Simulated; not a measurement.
**Single-point calculation, with input and output: RaSi3**

The run: single-point calculation of RaSi3 (4 atoms in the cell). Method and program: DFT PBEsol, scalar-relativistic, plane waves, PAW, no spin polarisation.

The structure was built on a prototype by a generator; it need not be a known phase. It belongs to a series of runs on one base structure; here: volume 27.264 Å³/atom. Figures and captions count atoms from 1; the log counts them from 0 in places.

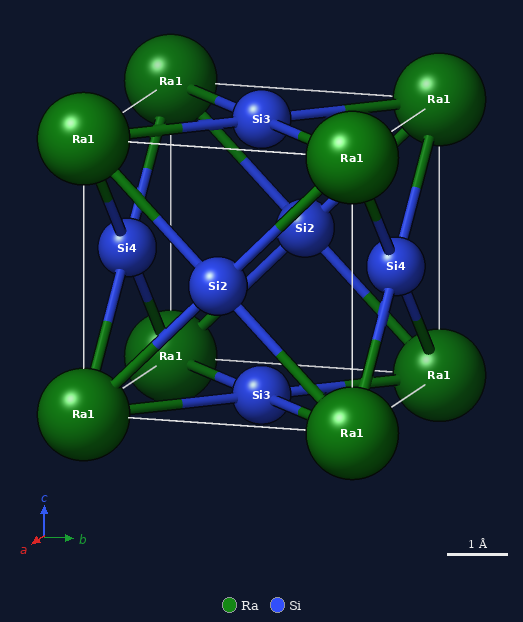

**Figure 1.** The input geometry (ball-and-stick view of the cell of the calculation, seen slightly off an axis; atoms are numbered from 1 in the order of the input).

## The input
```yaml
crystal:
  lattice:
    - [4.7777019186, 0.0, 0.0]
    - [0.0, 4.7777019186, 0.0]
    - [0.0, 0.0, 4.7777019186]
  atoms:
    - { symbol: Ra, position: [0.0, 0.0, 0.0] }
    - { symbol: Si, position: [0.0, 0.5, 0.5] }
    - { symbol: Si, position: [0.5, 0.5, 0.0] }
    - { symbol: Si, position: [0.5, 0.0, 0.5] }
basis:
  ecutwfc: 600
  ecutrho_ratio: 5
kpoints:
  mp_grid: { grid: [8, 8, 8] }
hamiltonian:
  xc: pbesol
scf:
  occupations: { method: gaussian, width: 0.05 }
output:
  forces: true
  stress: true
  eigenvalues: true
```

Hardware: 4 threads of an x86-64 CPU, shared host.

Run as:
```bash
dft run input.yaml --threads 4 --pin off --max-ram 8192MiB --backend cpu --events-out ev --progress --plain --runs-dir out
```

## What the program printed
```
Engine: dft, x86_64-unknown-linux-gnu
Pseudopotentials: kind: paw
Pseudopotential: Ra, paw, valence charge 20, recommended cutoff 540 eV (normal), Ra.paw
Pseudopotential: Si, paw, valence charge 4, recommended cutoff 420 eV (normal), Si.paw
Functional definition: PBEsol
  exchange = pbesol_x
  correlation = pbesol_c
Crystal: 4 atoms, lattice volume = 109.058 Å³
Basis set: ecut = 600 eV, 3743 PW (Γ), exchange–correlation on 90×90×90 points (8 copies of the dense FFT grid, shifted against one another)
Bands: 20, of which v1, the nominal top of the filled ones, is band 16 counted from 1 (15 counted from 0)
Symmetry: 48 space group operations
Space group: Pm-3m (ITA 221), of the structure as read, at distance tolerance 4.8e-5 Å
k-points: 35 of 512
Non-local potential: Ra, projectors of the file, l = 0: 3, l = 1: 3, l = 2: 3, l = 3: 3
Non-local potential: Si, projectors of the file, l = 0: 2, l = 1: 2, l = 2: 2
PAW form: soft (Blöchl's): semilocal exchange-correlation on the pseudo side does not see the compensation charge
PAW frozen core: Ra, regenerated for the run's functional, and the local potential with it (the file was generated under x = pbe(κ = 0.804, μ = 0.2195149727645171), c = pbe(β = 0.06672455060314922))
PAW frozen core: Si, regenerated for the run's functional, and the local potential with it (the file was generated under x = pbe(κ = 0.804, μ = 0.2195149727645171), c = pbe(β = 0.06672455060314922))
PAW one-centre angular grid: Ra, 590 points (default); XC on 64 Gauss nodes
PAW one-centre angular grid: Si, 110 points (default); XC on 64 Gauss nodes
Initial density: superposition of atomic densities (chi_scale 0.1, normalization cell, long waves kept (reshape's long-wave potential 0.00 eV rms))
Initial wavefunctions: pseudopotential atomic-orbital guess
Functional: x = pbesol(κ = 0.804, μ = 0.12345679012345678), c = pbesol(β = 0.046)
SCF iter   1: F=—  HF=-17048.508959 eV  |F-HF|=—  |Δ(HF+E_count)|=         —  Δρ=2.64e-2  dr2=2.56e0  ethr=3.10e-3  ⟨swp⟩=7.6  Hψ=4017  notcnv=0
preconditioner: auto → Kerker (q_TF=auto, 2.224 Å⁻¹)  [metal: Δε(μ)=0.000 eV  Ē_g=7.829 eV  σ=0.050 eV  W_gap=0.00  n_scr=18 (ndim 8)  ℏωp=15.9 eV  f_vac=0.000  D(μ)=2.19/eV (n_scr^D=18)]
SCF iter   2: F=—  HF=-17047.982918 eV  |F-HF|=—  |Δ(HF+E_count)|=   5.26e-1  Δρ=1.69e-2  dr2=1.17e0  ethr=3.10e-3  ⟨swp⟩=3.0  Hψ=1223  notcnv=0  defer=3
SCF iter   3: F=—  HF=-17047.561908 eV  |F-HF|=—  |Δ(HF+E_count)|=   4.21e-1  Δρ=3.31e-3  dr2=1.39e-2  ethr=3.10e-3  ⟨swp⟩=3.5  Hψ=1333  notcnv=0  defer=3
SCF iter   4: F=—  HF=-17047.561591 eV  |F-HF|=—  |Δ(HF+E_count)|=   3.17e-4  Δρ=6.62e-4  dr2=1.49e-3  ethr=4.33e-5  ⟨swp⟩=2.9  Hψ=1374  notcnv=0  defer=3
SCF iter   5: F=—  HF=-17047.561223 eV  |F-HF|=—  |Δ(HF+E_count)|=   3.68e-4  Δρ=1.28e-4  dr2=2.69e-5  ethr=4.66e-6  ⟨swp⟩=2.0  Hψ=953  notcnv=0  defer=3
SCF iter   6: F=—  HF=-17047.561187 eV  |F-HF|=—  |Δ(HF+E_count)|=   3.56e-5  Δρ=3.36e-5  dr2=1.82e-6  ethr=8.41e-8  ⟨swp⟩=2.0  Hψ=957  notcnv=0  defer=3
SCF iter   7: F=-17047.561188 eV  HF=-17047.561188 eV  |F-HF|=1.97e-8  |Δ(HF+E_count)|=   7.40e-8  Δρ=7.21e-6  dr2=6.34e-8  ethr=3.13e-10  ⟨swp⟩=6.5  Hψ=4448  notcnv=0
SCF 1 converged in 7 iterations: F = -17047.561188 eV  dr2 = 6.34e-8
  greatest PAW one-centre occupation: 0.994 electrons in one spin orbital (limit 2), on the Ra atom at site 0 (counted from 0), in its partial waves of l = 2
```

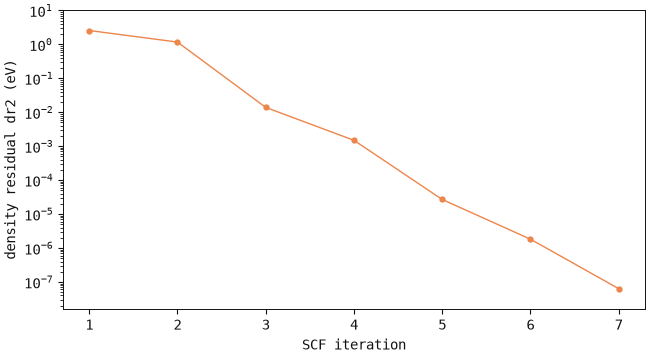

**Figure 2.** Convergence of the self-consistent field: density residual dr2 against the SCF iteration. The residual falls at every step.

```
SCF converged after 7 iterations
Free energy (F): -17047.561188 eV
Harris-Foulkes:  -17047.561188 eV  (|F-HF|=1.97e-8)
Internal energy: -17047.559880 eV  (E = F + TS)
E sigma→0 (E₀):  -17047.560534 eV
Entropy (-TS):   -0.001307 eV (-0.327 meV/atom)
Fermi energy:    7.682244 eV
--- Per-component energies (eV) ---
  E_band       = -548.576370
  E_kinetic    = 432.837794
  E_local      = -3445.535951  (includes V_loc(G=0)·N_el)
  E_nonlocal   = 565.430601
  E_hartree    = 1327.796091
  E_xc         = -753.316293
  E_vxc        = -329.861297  (∫ρ·V_xc dr)
  E_paw        = -12753.934781  (= ΣΔE_a)
  E_vpaw       = -427.051057  (= ΣTr[D̂ρ^β])
  E_aug_tail   = 0.000233  (compensation charges beyond the density's cutoff)
  E_ewald      = -2421.150471
  E_core_change = 0.312896  (= ΣΔE_core)
  E_smearing   = -0.001307  (= −TS)
  E_closure    = 0.000000  (closes the sum)
  Σ components = -17047.561188   (vs F -17047.561188, Δ=0.00e0)
--- Forces (eV/Å), atoms counted from 1 ---
  atom   1  Ra    -0.00000000    -0.00000000    -0.00000000
  atom   2  Si    -0.00000000     0.00000000     0.00000000
  atom   3  Si    -0.00000000     0.00000000    -0.00000000
  atom   4  Si    -0.00000000     0.00000000     0.00000000
  max |Σ_I F_I| component: 8.79e-31 eV/Å
--- Stress (GPa, compression-positive) ---
       -5.837639       0.000000       0.000000
        0.000000      -5.837639       0.000000
        0.000000       0.000000      -5.837639
  P = ⅓ Tr σ = -5.8376 GPa (-58.376 kbar)
--- Band table (eV; the first three rows and the last of 35) ---
  k-point 0: bands = ["-54.7138", "-54.7138", "-54.7127", "-54.7127", "-54.7127", "-20.8773", "-2.8894", "-2.8894", "-2.8894", "-1.3318", "2.4855", "2.4855", "6.2538", "6.2538", "6.2538", "8.9008", "8.9008", "8.9008", "10.6540", "10.7601"]
  k-point 1: bands = ["-54.7138", "-54.7138", "-54.7127", "-54.7127", "-54.7127", "-20.8761", "-3.0574", "-2.8791", "-2.8791", "-1.1030", "2.3653", "2.5347", "6.2150", "6.2150", "6.3084", "8.3022", "8.6198", "8.6198", "10.8016", "11.0859"]
  k-point 2: bands = ["-54.7138", "-54.7138", "-54.7127", "-54.7127", "-54.7127", "-20.8731", "-3.3632", "-2.8540", "-2.8540", "-0.5983", "1.9851", "2.6642", "6.0927", "6.0927", "6.6321", "7.4372", "8.2833", "8.2833", "10.4258", "11.1732"]
  k-point 34: bands = ["-54.7138", "-54.7138", "-54.7127", "-54.7127", "-54.7127", "-20.8537", "-3.1952", "-3.1952", "-3.1952", "1.0674", "1.0674", "1.0674", "4.1144", "6.6979", "6.6979", "6.6979", "11.1154", "11.4125", "11.4125", "11.4125"]
```

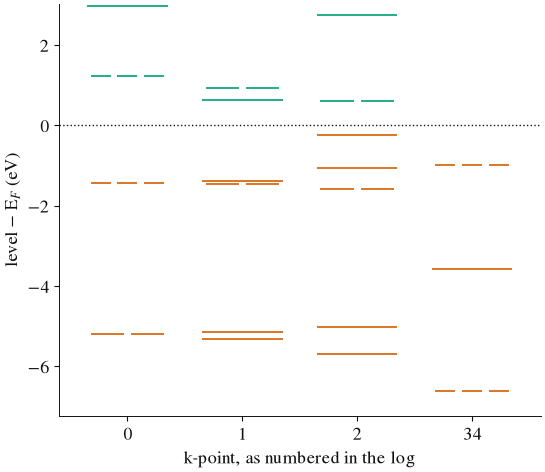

**Figure 3.** Kohn–Sham levels near the Fermi level (dotted) at the few k-points that the log prints; levels within 0.02 eV of each other stand side by side. The system is metallic on the full mesh.

## Summary

| quantity | value |
| --- | --- |
| outcome | converged |
| space group (tolerance 0.01 Å) | Pm-3m (221) |
| electrons treated | 32 |
| free energy | −17047.5612 eV |
| Fermi energy | 7.682 eV |
| gap on the k-point mesh | none (metallic) |
| pressure | −5.84 GPa |
| largest force (length of the vector) | under 0.001 eV/Å |
| wall time | 10 s (CPU time 20 s) |
| peak memory | 0.69 GiB |

## Remarks

Spin–orbit coupling is left out, which matters for Ra. The cell is under a tension of 5.8 GPa at this level, so it is not at its equilibrium volume.
